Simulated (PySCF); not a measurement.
## Run report: C3H5ClN2Si, NMR shielding calculation

The run: NMR shielding calculation of C3H5ClN2Si, SMILES [SiH3]n1cc(Cl)cn1. Method and program: GIAO B3LYP/pcSseg-1 NMR shielding, non-relativistic, gas phase (PySCF 2.14.0).

The geometry comes from this level: GFN2-xTB. Figures and captions count atoms from 1; the log counts them from 0 in places.

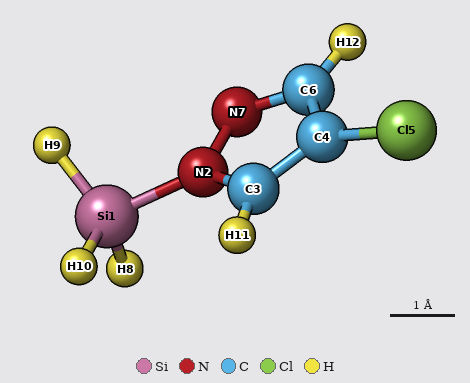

The input geometry (ball-and-stick view, seen at a tilt; atoms are numbered from 1 in the order of the input). Bond lengths as drawn: C–C 1.37 to 1.41 Å, C–Cl 1.71 Å, C–H 1.07 Å, C–N 1.31 to 1.35 Å, H–Si 1.46 Å, N–N 1.34 Å and N–Si 1.76 Å.

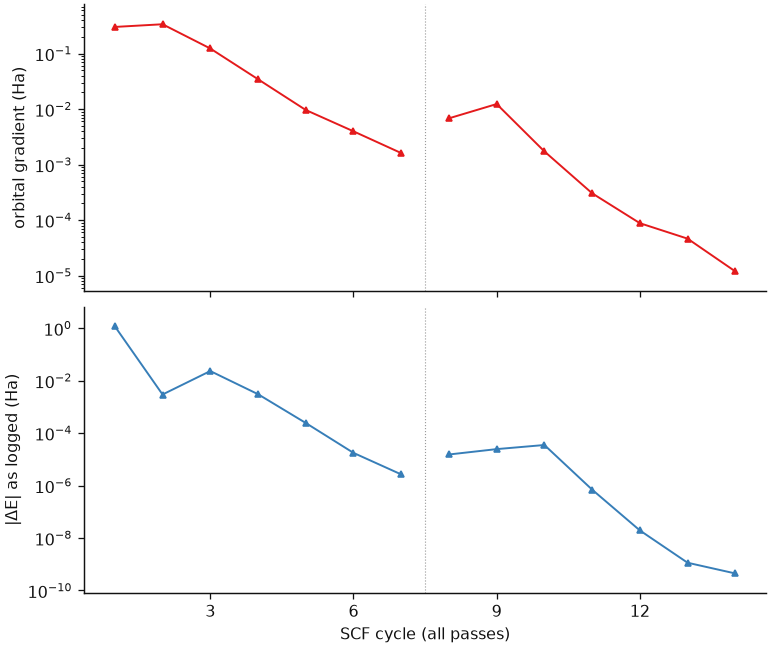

Convergence of the self-consistent field: orbital gradient and size of the energy change against the SCF cycle. The dotted line marks the change from a coarse to the final integration grid. The first 7 cycles use a coarse grid, the final grid takes over at cycle 8, and the field converges after 14 cycles in all.

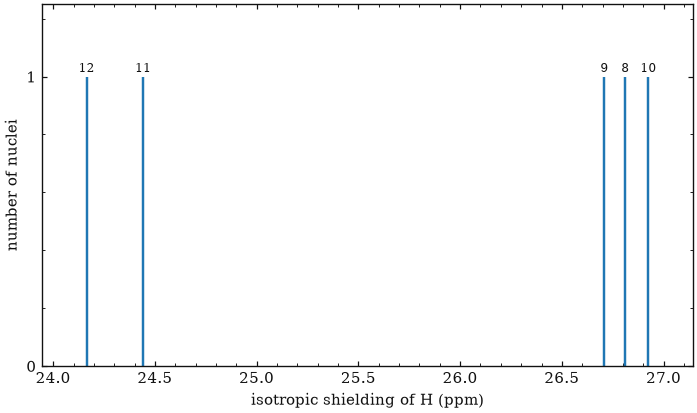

Isotropic shieldings of the hydrogen nuclei in this fixed geometry, labelled by atom number; shielding grows to the right, so chemical shift grows to the left. The least shielded is H12 (24.2 ppm), the most shielded H10 (26.9 ppm).

The input that produced these results follows, with the program's output.

## Input
```
{"job": {"kind": "nmr", "xc": "B3LYP", "basis": "pcSseg-1", "pop": false}, "charge": 0, "multiplicity": 1}
Si    -0.418689    -0.107440     1.466289
N      0.086245     0.406084    -0.142607
C     -0.248313    -0.027348    -1.379133
C      0.414734     0.771319    -2.278800
Cl     0.370702     0.677682    -3.987215
C      1.142857     1.683159    -1.489571
N      0.929802     1.445378    -0.218204
H     -1.319967     0.916944     1.986743
H      0.807141    -0.240263     2.241189
H     -1.104279    -1.378164     1.234029
H     -0.914580    -0.850837    -1.528038
H      1.791963     2.472915    -1.808625
```

The first line tells a small driver script what to run in PySCF; the rest is the geometry in Å.

Run as:
```bash
OMP_NUM_THREADS=1 python <driver script> task.json out
```

## Log
```
coarse grid: 11736 points
cycle   1  E = -976.4242721162  dE =  1.183e+00  |g| = 3.028e-01  |ddm| = 3.502e+00
cycle   2  E = -976.4213131136  dE =  2.959e-03  |g| = 3.384e-01  |ddm| = 8.031e-01
cycle   3  E = -976.4445188303  dE = -2.321e-02  |g| = 1.238e-01  |ddm| = 4.377e-01
cycle   4  E = -976.4475618038  dE = -3.043e-03  |g| = 3.458e-02  |ddm| = 1.159e-01
cycle   5  E = -976.4478047651  dE = -2.430e-04  |g| = 9.656e-03  |ddm| = 3.666e-02
cycle   6  E = -976.4478223487  dE = -1.758e-05  |g| = 3.986e-03  |ddm| = 9.881e-03
cycle   7  E = -976.4478250041  dE = -2.655e-06  |g| = 1.616e-03  |ddm| = 3.746e-03
final grid: 106144 points
cycle   8  E = -976.4900988005  dE = -1.526e-05  |g| = 6.831e-03  |ddm| = 2.145e-02
cycle   9  E = -976.4900743277  dE =  2.447e-05  |g| = 1.236e-02  |ddm| = 1.747e-02
cycle  10  E = -976.4901094216  dE = -3.509e-05  |g| = 1.732e-03  |ddm| = 1.117e-02
cycle  11  E = -976.4901101182  dE = -6.966e-07  |g| = 3.048e-04  |ddm| = 1.754e-03
cycle  12  E = -976.4901101376  dE = -1.940e-08  |g| = 8.812e-05  |ddm| = 3.972e-04
cycle  13  E = -976.4901101387  dE = -1.135e-09  |g| = 4.639e-05  |ddm| = 1.016e-04
cycle  14  E = -976.4901101392  dE = -4.432e-10  |g| = 1.191e-05  |ddm| = 4.742e-05
converged SCF energy = -976.4901101392

GIAO shielding tensors (ppm)
atom      isotropic    diamagn.    paramagn.     s11        s22        s33       span
  0 Si     388.087     879.942    -491.855    357.916    373.795    432.550     74.634
  1 N       40.185     326.451    -286.266    -67.628     39.797    148.385    216.013
  2 C       43.355     249.838    -206.483    -39.025     42.606    126.485    165.510
  3 C       55.934     261.329    -205.395    -11.861     67.559    112.103    123.963
  4 Cl     830.081    1145.473    -315.392    634.584    826.123   1029.535    394.951
  5 C       33.268     249.064    -215.796    -54.226     38.721    115.309    169.535
  6 N      -96.700     322.305    -419.005   -341.827   -116.549    168.274    510.101
  7 H       26.812      29.120      -2.308     23.669     24.849     31.919      8.250
  8 H       26.709      29.284      -2.574     23.126     25.417     31.585      8.459
  9 H       26.926      30.332      -3.407     23.068     26.581     31.127      8.059
 10 H       24.442      32.398      -7.955     21.552     23.748     28.027      6.475
 11 H       24.165      30.095      -5.930     21.687     23.395     27.411      5.724
```

## Key numbers

- outcome: converged
- total energy: −976.490110 hartree
- HOMO: −6.80 eV
- LUMO: −0.32 eV
- dipole moment: 2.55 D
- isotropic shielding, Si: 388.1 ppm
- isotropic shielding, N: −96.7 to 40.2 ppm
- isotropic shielding, C: 33.3 to 55.9 ppm
- isotropic shielding, Cl: 830.1 ppm
- isotropic shielding, H: 24.2 to 26.9 ppm
- hardware: 1 CPU thread, shared host
- wall time: 17 s
- peak memory: 0.75 GiB

Hardware used: one thread of Arm Neoverse V1. The machine was shared with other jobs.
